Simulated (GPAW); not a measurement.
## Se/Na(100): dipole along the normal against field, fitted and tested on a withheld row

System: Se/Na(100), 5 Na and 1 Se in the cell. Cell as run: a = 4.230, b = 4.230, c = 27.463 Å, angles 90.0, 90.0, 90.0°, 6 atoms. From the study “Se/Na(100) in an electric field”.

Method: GPAW, PAW setups; slab in vacuum; induced dipole against applied field (GPAW 26.7.0). Settings shared by all rows: cutoff 400 eV. A step this large can push the bands of the two faces into overlap; where that closed the gap, the step is pinned by the semilocal gap, which is too small. The in-plane lattice was kept as typed, which isn't the functional's own and leaves some strain; spin-orbit coupling and temperature are left out.

Computed values, one withheld:

```
field (V/Å)  dipole along the normal (e·Å)
       -0.2                        -0.6815
       -0.1                        -0.5406
      -0.05                              ?
          0                        -0.3987
       0.05                        -0.3276
        0.1                        -0.2561
        0.2                        -0.1122
        0.3                         0.0332
```

**Question.** Choose a law, fit it, and give the withheld dipole along the normal (field = -0.05 V/Å).

**Law.** In a weak field the induced dipole is proportional to the field, so the points should lie on a straight line whose intercept is the permanent dipole. In symbols, p = c0 + c1 F, with dipole along the normal in e·Å.

**Fit.** Least squares on 7 rows: the means are 0.05 for F and -0.326214 for the value; the sums about the means are Sxx = 0.175 and Sxy = 0.250065. So c1 = Sxy/Sxx = 1.42894 and c0 = -0.326214 − c1 × 0.05 = -0.397661.

```
field (V/Å)  computed       fit  computed − fit
       -0.2   -0.6815  -0.68345         0.00195
       -0.1   -0.5406  -0.54056        -0.00004
          0   -0.3987  -0.39766        -0.00104
       0.05   -0.3276  -0.32621        -0.00139
        0.1   -0.2561  -0.25477        -0.00133
        0.2   -0.1122  -0.11187        -0.00033
        0.3    0.0332   0.03102         0.00218
```

The slope, 1.43 e Å²/V, is the response of the cell; times 14.40 eV Å it is a polarisability volume α of 20.6 Å³. Over the cell's area of 17.89 Å², 4πα/A = 14.5 Å, which in a slab model is d (1 − 1/ε).

**Prediction.** At field = -0.05 V/Å the law predicts -0.46911 e·Å. The computed value is -0.4698 e·Å, 0.00069 below the prediction (0.1 % of it). The row lies between fitted rows, so this is an interpolation. The miss is smaller than the rms residual of the fit, 0.00139.

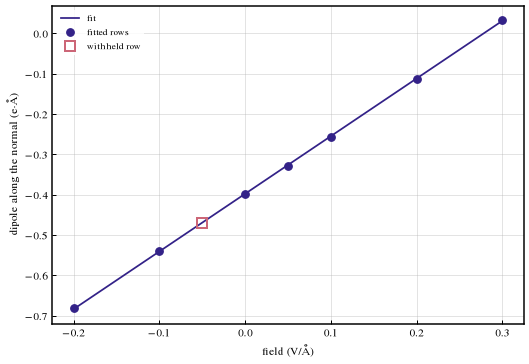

The rows, the fitted law and the withheld row.

Measured cost of this study's runs, whether or not they are used above (GPAW, whole script, PBE, Na5Se, 6 atoms, k-mesh 8×8, cutoff 400 eV): 8 runs, 81 s to 2.9 min each, on 1 thread of Intel Xeon Platinum 8488C (Sapphire Rapids), shared host.

[Logs are printed without paths, hosts, clocks, repeated set-up lines and the standing remarks that a program may print on its own settings, such as how far it seeks lower states.]

[Hosts, paths, dates, database ids (printed as entryN), source tags and the programs' standing remarks are cut or masked in the printed files.]
